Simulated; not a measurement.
# Geometry relaxation of CH7ClSi

CH7ClSi, computed with RHF/def2-SVP.

The input holds or restrains some coordinates. It belongs to a series of runs on one base structure; here: pulled along the bonds that form and break, towards end A. Figures and captions count atoms from 1; the log counts them from 0 in places.

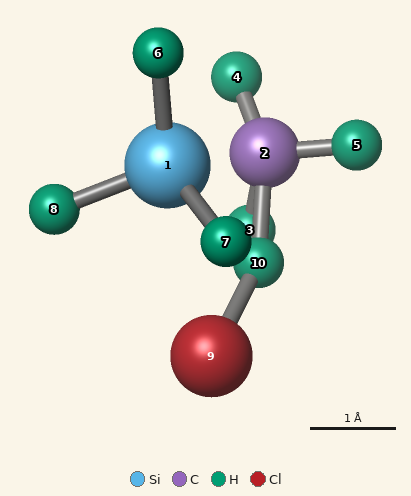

*The structure as given in the input (ball-and-stick view, seen at a tilt; atoms are numbered from 1 in the order of the input).*

Bond lengths as drawn: Cl–H 1.56 Å, C–H 1.11 to 1.31 Å and H–Si 1.46 Å.

**The input**
```yaml
crystal:
  periodic: [false, false, false]
  atoms:
    - { symbol: Si, position_ang: [0.0, 0.0, 0.0] }
    - { symbol: C, position_ang: [0.0, 0.0, 2.22] }
    - { symbol: H, position_ang: [-0.9996, -0.3092, 2.5905] }
    - { symbol: H, position_ang: [0.7676, -0.7111, 2.5905] }
    - { symbol: H, position_ang: [0.232, 1.0203, 2.5905] }
    - { symbol: H, position_ang: [1.3768, 0.0, -0.4862] }
    - { symbol: H, position_ang: [-0.6877, 1.1914, -0.4862] }
    - { symbol: H, position_ang: [-0.6877, -1.1914, -0.4862] }
    - { symbol: Cl, position_ang: [-2.2677, 0.4188, 0.7662] }
    - { symbol: H, position_ang: [-1.2581, 0.2323, 1.9453] }
basis:
  gaussian: { orbitals: def2-SVP }
hamiltonian:
  xc: hf
relax:
  f_tol: 0.15
  max_steps: 25
  restrain:
    - { distance: [0, 8], at: 3.33, k: 30.0 }
    - { distance: [9, 1], at: 2.31, k: 30.0 }
    - { distance: [0, 1], at: 1.87, k: 30.0 }
    - { distance: [9, 8], at: 1.37, k: 30.0 }
output:
  orbitals: {}
```

Run on 1 thread of Arm Neoverse V1, 24 GiB of memory available, shared host.

Run as:
```bash
dft run input.yaml --threads 1 --pin off --max-ram 2048MiB --backend cpu --events-out ev --progress --plain --runs-dir out
```

**Log**
```
The last accepted step is kept in [file] (removed where the run ends without a failure and the disk answers)
Engine: dft, aarch64-unknown-linux-gnu
Functional definition: HF
  exchange = exact_x
  correlation = 0
890 factors; integrals over basis functions are off by at most 4.9e-4 eV
mean field evaluation 1: about -21493.6963 eV, gradient 2.0e1 eV
mean field evaluation 2: about -21493.7374 eV, gradient 2.1e1 eV
mean field evaluation 4: about -21495.2191 eV, gradient 1.8e0 eV
mean field evaluation 8: about -21495.2328 eV, gradient 3.5e-4 eV
mean field -21495.23282829 eV, -789.9352364474 hartree, gradient 1.8e-5 eV, S^2 0.000000; 0 other end points of the search recorded, 0 dependent functions left out
the calculation of the forces begins
reference -21495.23282829 eV, -789.9352364474 hartree; 22, 22 occupied and 63, 63 virtual orbitals, 890 factors
relax step   1: F+E_penalty+E_count = -21495.23282829 eV  Δ(F+E_penalty+E_count) = +0.000e0 eV  max|allowed force component| = 4.187e0 eV/Å  E_restraint = 29.59295877 eV  max|allowed force component, restraints' pulls added| = 3.517e1 eV/Å  Δτ_max = 0.0000 Å  (32 SCF iters, accepted)
  distance Si 0 - Cl 8 = 2.4300 Å
  distance H 9 - C 1 = 1.3085 Å
  distance Si 0 - C 1 = 2.2200 Å
  distance H 9 - Cl 8 = 1.5634 Å
these checks for a lower state are left out or cut short: starts, cluster_reference, orbital_swaps, neighbouring_geometries, increment
890 factors; integrals over basis functions are off by at most 4.5e-4 eV
mean field evaluation 16: about -21496.7945 eV, gradient 4.2e-3 eV
mean field -21496.79452112 eV, -789.9926276006 hartree, gradient 4.7e-5 eV, S^2 0.000000; 0 other end points of the search recorded, 0 dependent functions left out
[... from here on the field's lines of each further geometry are left out, up to the last ...]
relax step   2: F+E_penalty+E_count = -21496.79452112 eV  Δ(F+E_penalty+E_count) = -1.562e0 eV  max|allowed force component| = 3.098e0 eV/Å  E_restraint = 14.52605522 eV  max|allowed force component, restraints' pulls added| = 2.597e1 eV/Å  Δτ_max = 0.1949 Å  (30 SCF iters, accepted)
relax step   3: F+E_penalty+E_count = -21497.50030036 eV  Δ(F+E_penalty+E_count) = -7.058e-1 eV  max|allowed force component| = 4.579e0 eV/Å  E_restraint = 5.62539560 eV  max|allowed force component, restraints' pulls added| = 1.501e1 eV/Å  Δτ_max = 0.1948 Å  (29 SCF iters, accepted)
relax step   4: F+E_penalty+E_count = -21498.40214660 eV  Δ(F+E_penalty+E_count) = -9.018e-1 eV  max|allowed force component| = 4.222e0 eV/Å  E_restraint = 1.29498994 eV  max|allowed force component, restraints' pulls added| = 7.178e0 eV/Å  Δτ_max = 0.1948 Å  (29 SCF iters, accepted)
relax step   5: F+E_penalty+E_count = -21499.44522837 eV  Δ(F+E_penalty+E_count) = -1.043e0 eV  max|allowed force component| = 1.380e0 eV/Å  E_restraint = 0.12622779 eV  max|allowed force component, restraints' pulls added| = 2.190e0 eV/Å  Δτ_max = 0.1956 Å  (29 SCF iters, accepted)
relax step   6: F+E_penalty+E_count = -21499.68894973 eV  Δ(F+E_penalty+E_count) = -2.437e-1 eV  max|allowed force component| = 1.861e0 eV/Å  E_restraint = 0.02532982 eV  max|allowed force component, restraints' pulls added| = 7.486e-1 eV/Å  Δτ_max = 0.1933 Å  (31 SCF iters, accepted)
relax step   7: F+E_penalty+E_count = -21499.75927123 eV  Δ(F+E_penalty+E_count) = -7.032e-2 eV  max|allowed force component| = 1.282e0 eV/Å  E_restraint = 0.05300315 eV  max|allowed force component, restraints' pulls added| = 2.586e-1 eV/Å  Δτ_max = 0.1998 Å  (28 SCF iters, accepted)
relax step   8: F+E_penalty+E_count = -21499.71032777 eV  Δ(F+E_penalty+E_count) = +4.894e-2 eV  max|allowed force component| = 1.369e0 eV/Å  E_restraint = 0.04481392 eV  max|allowed force component, restraints' pulls added| = 6.570e-1 eV/Å  Δτ_max = 0.1371 Å  (30 SCF iters, rejected (line search))
the calculation of the forces begins
reference -21499.76042242 eV, -790.1016224628 hartree; 22, 22 occupied and 63, 63 virtual orbitals, 891 factors
relax step   9: F+E_penalty+E_count = -21499.76042242 eV  Δ(F+E_penalty+E_count) = -1.151e-3 eV  max|allowed force component| = 1.407e0 eV/Å  E_restraint = 0.04559853 eV  max|allowed force component, restraints' pulls added| = 7.301e-2 eV/Å  Δτ_max = 0.0671 Å  (30 SCF iters, accepted)
```

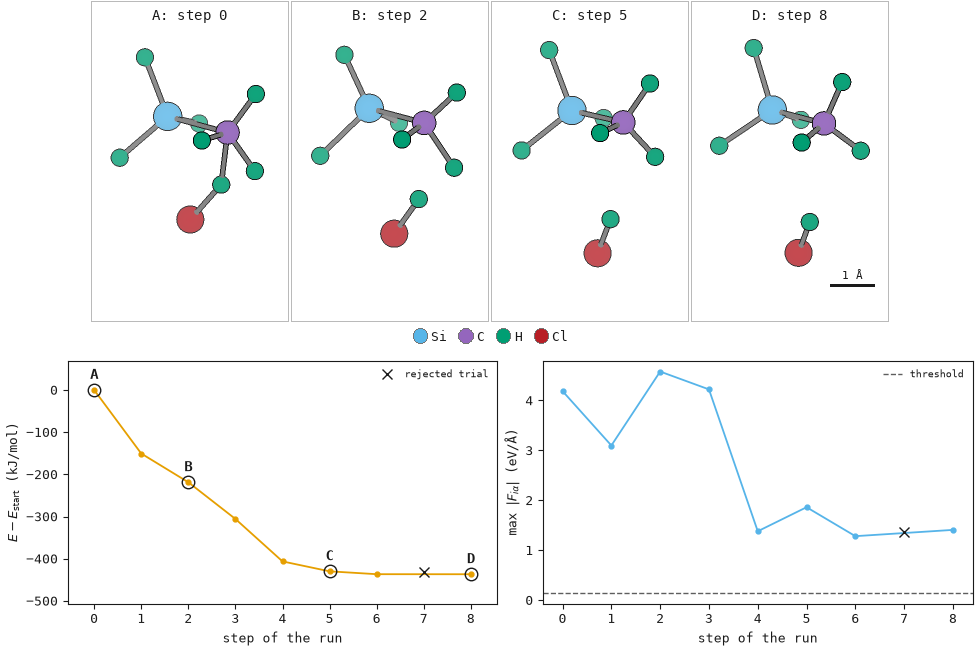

*Frames of the restrained relaxation (ball-and-stick view, seen at a tilt) above the curves, on which the letters mark them (the first geometry is step 0 here and step 1 in the log).*

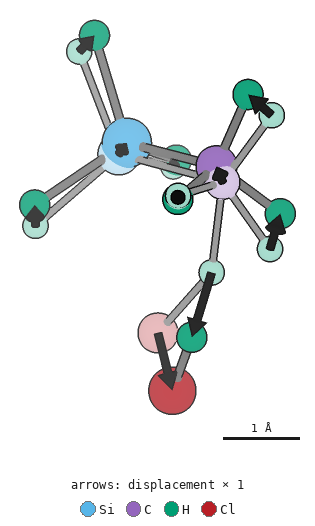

*Start (faint) and end (solid) with the displacements as black arrows, at true length (ball-and-stick view, seen at a tilt). The two geometries are laid on each other by the best rigid fit.*

After 8 geometry steps the energy has fallen by 436.8 kJ/mol. The largest force component goes from 4.2 to 1.4 eV/Å. The line search rejected the trial step at point 7 (counted from 0) and went back. The largest move after the best rigid fit is that of H10, 0.90 Å. Largest moves by element: H 0.90 Å, Cl 0.79 Å, C 0.27 Å, Si 0.22 Å. Among the contacts that change: C2–H10 1.309 → 2.321 Å, Si1–C2 2.220 → 1.884 Å, Cl9–H10 1.563 → 1.319 Å, Si1–H6 1.460 → 1.489 Å. Among the angles that change: Si1–C2–H3 109.5° → 112.8°, H3–C2–H4 109.4° → 106.6°, C2–Si1–H7 109.5° → 112.1°. (Atoms are counted from 1 in the order of the input.)

```
  distance Si 0 - Cl 8 = 3.3431 Å
  distance H 9 - C 1 = 2.3210 Å
  distance Si 0 - C 1 = 1.8840 Å
  distance H 9 - Cl 8 = 1.3195 Å
891 factors; integrals over basis functions are off by at most 7.8e-4 eV
mean field -21499.76042242 eV, -790.1016224628 hartree, gradient 8.0e-6 eV, S^2 0.000000; 1 other end points of the search recorded, 0 dependent functions left out
the calculation of the forces begins
reference -21499.76042242 eV, -790.1016224628 hartree; 22, 22 occupied and 63, 63 virtual orbitals, 891 factors
Total energy: -21499.76042242 eV, -790.1016224628 hartree
Atom 0 at     0.171289    -0.056621     0.142908 Å, force     0.448939    -0.115724    -0.521061 eV/Å
Atom 1 at     0.155584    -0.073742     2.026741 Å, force     0.312666    -0.101101     0.407881 eV/Å
Atom 2 at    -0.652153    -0.682275     2.438016 Å, force     0.039391     0.053122    -0.006055 eV/Å
Atom 3 at     1.090824    -0.505496     2.396147 Å, force    -0.061707     0.029559    -0.024728 eV/Å
Atom 4 at     0.097388     0.939864     2.436481 Å, force    -0.021677    -0.063243     0.022740 eV/Å
Atom 5 at     1.585796    -0.150507    -0.314153 Å, force    -0.050107     0.002739     0.019803 eV/Å
Atom 6 at    -0.378873     1.200108    -0.405960 Å, force    -0.010761     0.011025    -0.001237 eV/Å
Atom 7 at    -0.559413    -1.218291    -0.412327 Å, force     0.000170     0.014918     0.003039 eV/Å
Atom 8 at    -3.002112     0.507841     1.030086 Å, force     0.750515     0.273553     1.111995 eV/Å
Atom 9 at    -2.032731     0.690218     1.906461 Å, force    -1.407429    -0.104849    -1.012375 eV/Å
Dipole moment:     0.163620     0.033821     0.323448 e Å
```

**Trajectory as extended XYZ (Å, eV, eV/Å), 9 frames, from step=1 to step=9**
```
10
Properties=species:S:1:pos:R:3:forces:R:3 step=1 energy=-21495.23283
Si    0.0000    0.0000    0.0000   -0.0473   0.3562   1.1765
C     0.0000    0.0000    2.2200    3.8556   0.8170  -2.0741
H    -0.9996   -0.3092    2.5905    0.9924  -1.9625   2.7126
H     0.7676   -0.7111    2.5905   -1.0597   0.1671   0.1685
H     0.2320    1.0203    2.5905   -0.1578  -0.7230  -0.1282
H     1.3768    0.0000   -0.4862    0.8281  -0.2202   0.3492
H    -0.6877    1.1914   -0.4862    1.7637   0.5878  -0.7835
H    -0.6877   -1.1914   -0.4862    0.5528  -0.5706  -0.0620
Cl   -2.2677    0.4188    0.7662   -4.1871   0.2722   1.8458
H    -1.2581    0.2323    1.9453   -2.5407   1.2761  -3.2047
10
Properties=species:S:1:pos:R:3:forces:R:3 step=2 energy=-21496.79452
Si    0.1118   -0.0182    0.0302   -2.5707   0.5521   1.3503
C     0.1166   -0.0130    2.1677   -1.9303   1.1705  -1.4019
H    -0.9669   -0.3118    2.5892    3.0977  -0.7844   0.5097
H     0.7784   -0.7203    2.5992    0.7491  -0.6597   0.5905
H     0.2393    1.0123    2.5882    0.4729  -0.7831  -0.4237
H     1.4027   -0.0026   -0.4886    2.2158  -0.1939  -0.3656
H    -0.6623    1.1846   -0.4872    1.6415  -0.4103   0.0974
H    -0.6753   -1.1897   -0.4827    0.7904   0.0525   0.3350
Cl   -2.4447    0.4466    0.8429   -1.4965   0.1198   2.1847
H    -1.4241    0.2631    1.8855   -2.9700   0.9363  -2.8763
10
Properties=species:S:1:pos:R:3:forces:R:3 step=3 energy=-21497.50030
Si    0.2006   -0.0343    0.0669   -4.4583   0.6136   1.2013
C     0.2120   -0.0249    2.1195   -4.5790   1.6423  -0.3775
H    -0.9193   -0.3127    2.5797    3.7587  -0.3246  -0.7790
H     0.7988   -0.7329    2.6076    1.6400  -1.0604   0.8170
H     0.2482    1.0027    2.5805    0.9241  -0.9874  -0.7013
H     1.4348   -0.0046   -0.4972    3.0454  -0.1507  -0.8967
H    -0.6459    1.1729   -0.4790    1.7569  -0.8615   0.5481
H    -0.6651   -1.1844   -0.4757    1.0925   0.3637   0.5809
Cl   -2.5771    0.4715    0.8973   -0.8402   0.0695   1.6087
H    -1.6113    0.2978    1.8446   -2.3402   0.6955  -2.0014
10
Properties=species:S:1:pos:R:3:forces:R:3 step=4 energy=-21498.40215
Si    0.2447   -0.0444    0.1128   -3.7738   0.5904   0.0610
C     0.2612   -0.0284    2.0785   -4.2216   0.6507   1.1463
H    -0.8365   -0.3195    2.5504    3.0601  -0.0633  -1.3700
H     0.8360   -0.7483    2.6153    1.2068  -0.2935   0.1446
H     0.2748    0.9845    2.5598    1.0459  -0.7218  -0.7292
H     1.4865   -0.0080   -0.5106    2.0993  -0.1449  -0.5465
H    -0.6074    1.1521   -0.4600    1.4948  -0.8198   0.7554
H    -0.6379   -1.1758   -0.4587    1.0715   0.3378   0.6801
Cl   -2.7451    0.5016    0.9348   -0.6197   0.0456   0.8548
H    -1.8007    0.3373    1.8219   -1.3632   0.4188  -0.9964
10
Properties=species:S:1:pos:R:3:forces:R:3 step=5 energy=-21499.44523
Si    0.2174   -0.0347    0.1493   -0.9386   0.0170  -0.6839
C     0.2417   -0.0401    2.0568   -1.3799   0.2301   1.2786
H    -0.7515   -0.3514    2.4825    0.9456  -0.0827  -0.5900
H     0.8995   -0.7354    2.5798    0.4998   0.1114  -0.4229
H     0.3546    0.9660    2.5091    0.4531  -0.4046  -0.4749
H     1.5294   -0.0223   -0.4866    0.6062  -0.1039   0.1146
H    -0.5280    1.1427   -0.4048    0.5013  -0.0735   0.3919
H    -0.5749   -1.1847   -0.4064    0.4420   0.0279   0.3726
Cl   -2.9381    0.5285    0.9509    0.0657  -0.0481   0.7980
H    -1.9745    0.3823    1.8138   -1.1952   0.3263  -0.7839
10
Properties=species:S:1:pos:R:3:forces:R:3 step=6 energy=-21499.68895
Si    0.1593   -0.0331    0.1543    0.4095  -0.1402  -0.4066
C     0.2001   -0.0550    2.0377    0.4973  -0.3259   0.9523
H    -0.7111   -0.4620    2.4887    0.1195   0.0019  -0.0931
H     1.0129   -0.6968    2.4387   -0.3428   0.3511  -0.4117
H     0.3617    0.9459    2.4572    0.0040  -0.0986  -0.1090
H     1.5510   -0.0564   -0.3713   -0.0326   0.0003   0.0578
H    -0.4807    1.2131   -0.3285    0.0688  -0.1313  -0.0580
H    -0.5404   -1.2460   -0.3434    0.0349   0.1594  -0.0399
Cl   -3.0534    0.4754    0.9316    1.1029   0.1732   1.3744
H    -2.0238    0.5660    1.7793   -1.8614   0.0101  -1.2661
10
Properties=species:S:1:pos:R:3:forces:R:3 step=7 energy=-21499.75927
Si    0.1816   -0.0572    0.1452    0.2442  -0.0075  -0.5623
C     0.1549   -0.0623    2.0243    0.4381  -0.1437   0.5539
H    -0.6796   -0.6230    2.4535    0.1024   0.0435  -0.0754
H     1.0679   -0.5474    2.3815   -0.0456   0.0086   0.0597
H     0.1629    0.9526    2.4376   -0.0390  -0.0847  -0.0434
H     1.5914   -0.1342   -0.3357   -0.0892  -0.0212   0.0954
H    -0.3898    1.2014   -0.3771    0.0206  -0.0083  -0.0913
H    -0.5583   -1.2227   -0.3939    0.0583   0.0318  -0.0223
Cl   -3.0014    0.5018    1.0046    0.5919   0.2096   1.0474
H    -2.0539    0.6420    1.9044   -1.2817  -0.0280  -0.9616
10
Properties=species:S:1:pos:R:3:forces:R:3 step=8 energy=-21499.71033 accepted=F
Si    0.1651   -0.0502    0.1226    0.9778  -0.3838  -0.5033
C     0.1727   -0.0801    2.0041   -0.3192   0.0501   0.4009
H    -0.6544   -0.6935    2.3569   -0.0155  -0.0439   0.1972
H     1.0732   -0.4716    2.4781    0.1429  -0.0421  -0.3338
H     0.0425    0.9357    2.3742   -0.0120   0.1425   0.2150
H     1.5934   -0.1634   -0.2742   -0.0062   0.0256  -0.2149
H    -0.3572    1.1985   -0.4681   -0.0590   0.0290   0.1271
H    -0.5499   -1.2197   -0.4373   -0.0546   0.0459   0.0171
Cl   -2.9768    0.5554    1.0855    0.7147   0.1635   1.1247
H    -2.0329    0.6399    2.0027   -1.3690   0.0133  -1.0300
10
Properties=species:S:1:pos:R:3:forces:R:3 step=9 energy=-21499.76042
Si    0.1713   -0.0566    0.1429    0.4489  -0.1157  -0.5211
C     0.1556   -0.0737    2.0267    0.3127  -0.1011   0.4079
H    -0.6522   -0.6823    2.4380    0.0394   0.0531  -0.0061
H     1.0908   -0.5055    2.3961   -0.0617   0.0296  -0.0247
H     0.0974    0.9399    2.4365   -0.0217  -0.0632   0.0227
H     1.5858   -0.1505   -0.3142   -0.0501   0.0027   0.0198
H    -0.3789    1.2001   -0.4060   -0.0108   0.0110  -0.0012
H    -0.5594   -1.2183   -0.4123    0.0002   0.0149   0.0030
Cl   -3.0021    0.5078    1.0301    0.7505   0.2736   1.1120
H    -2.0327    0.6902    1.9065   -1.4074  -0.1048  -1.0124
```

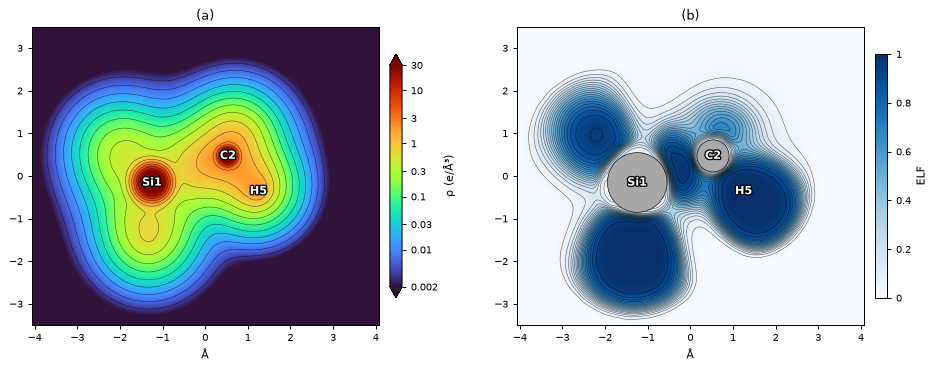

*(a) electron density; (b) electron localisation function on the plane of atoms Si1, C2 and H5. Grey discs, where drawn, cover atomic cores.*

The section cuts through Si, C and H sites. C–Si (1.88 Å): ρ at the midpoint is about 0.98 e/Å³; the ELF peaks at about 1 between the atoms, as expected for localised, shared-pair bonding.

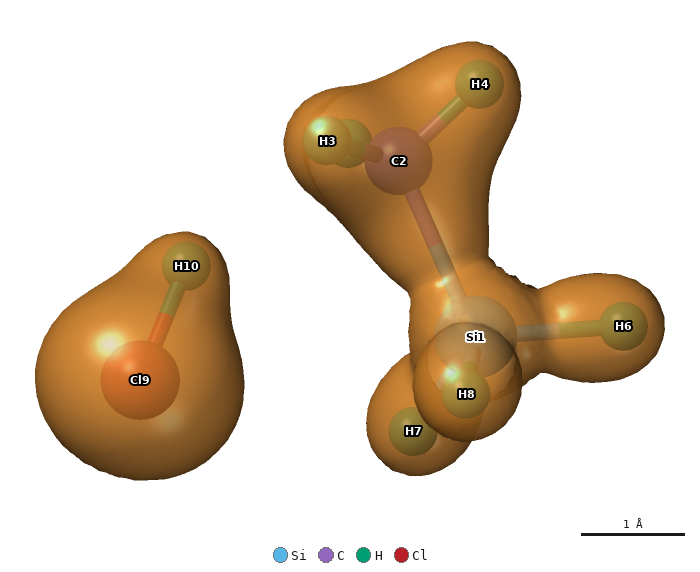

*Isosurface of the electron density at 0.5 e/Å³ (orange), seen at a tilt.*

At this value the surface falls into two separate pieces. It is pinched off along the Si···Cl (3.34 Å) contacts. On the grid the lowest density along these lines, outside the cores, is 0.06 e/Å³ (Si···Cl, 3.34 Å), 0.79 e/Å³ (C–Si, 1.88 Å), 1.9 e/Å³ (C–H, 1.09 Å) and 1.6 e/Å³ (Cl–H, 1.32 Å).

**Summary**

```json
{"quantity": "outcome", "value": "converged under the restraints of the input"}
{"quantity": "total energy", "value": "−21499.7604 eV"}
{"quantity": "mean-field energy", "value": "−21499.7604 eV"}
{"quantity": "largest force (length of the vector) at the end, held atoms and coordinates included", "value": "1.737 eV/Å"}
{"quantity": "wall time", "value": "15 s"}
{"quantity": "peak memory", "value": "0.15 GiB"}
```
